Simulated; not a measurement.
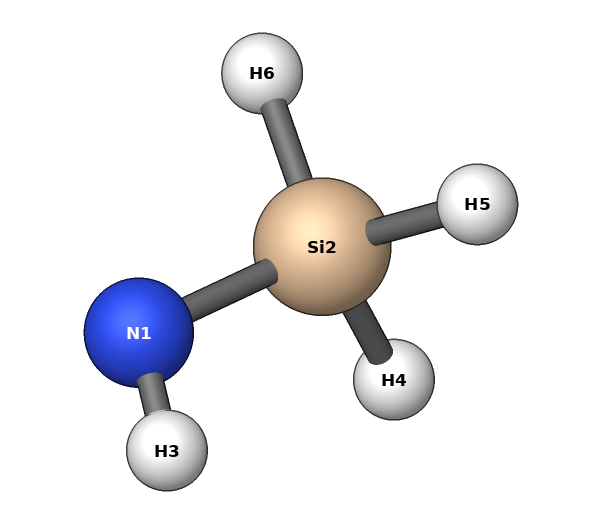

The questions are on Mulliken charges. State: neutral, doublet. Geometry: atoms displaced at random (about 0.02 Å) from a stationary point of PBE0-D4. Method: UKS PBE-D4/def2-TZVPP.

**Which atom carries the highest charge (most positive or least negative)?**

Si2 (0.30 e).

**And the lowest?**

N1 (−0.30 e).

Give the Mulliken charges atom by atom.

```json
{"atom": "N1", "value (e)": "−0.30"}
{"atom": "Si2", "value (e)": "0.30"}
{"atom": "H3", "value (e)": "0.15"}
{"atom": "H4", "value (e)": "−0.05"}
{"atom": "H5", "value (e)": "−0.04"}
{"atom": "H6", "value (e)": "−0.06"}
```

Mulliken values depend strongly on the basis set and can even reverse the polarity of a bond.

The PBE-D4/def2-TZVPP run behind this (6 atoms in its input) took 2.3 s of wall time on 2 threads (processor not recorded). The program was a development build.
